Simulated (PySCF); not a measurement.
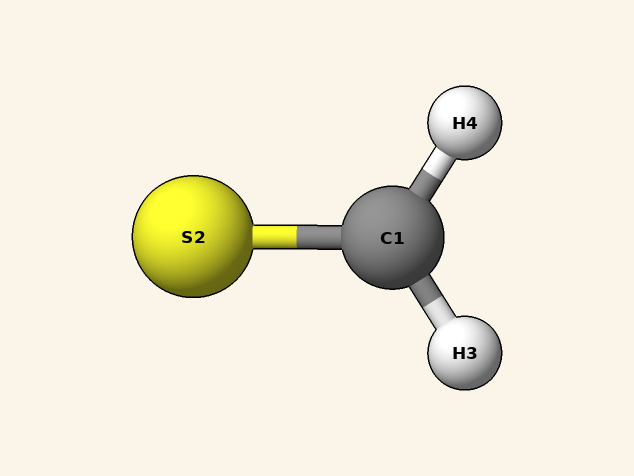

Every bond is drawn as one stick. The computed structure is the end point of a PBE0/def2-TZVP optimisation. Level of theory: PBE0/def2-TZVP (PySCF 2.14.0).

List the Mayer bond orders of C1–S2, C1–H3 (one bond of each equivalent set).

```json
{"bond": "C1–S2", "Mayer order": "2.12", "length (Å)": "1.599"}
{"bond": "C1–H3", "Mayer order": "0.93", "length (Å)": "1.090"}
```

Timing: the PySCF run behind this (4 atoms in its input) took 61 s (wall time) on 2 threads (processor not recorded).
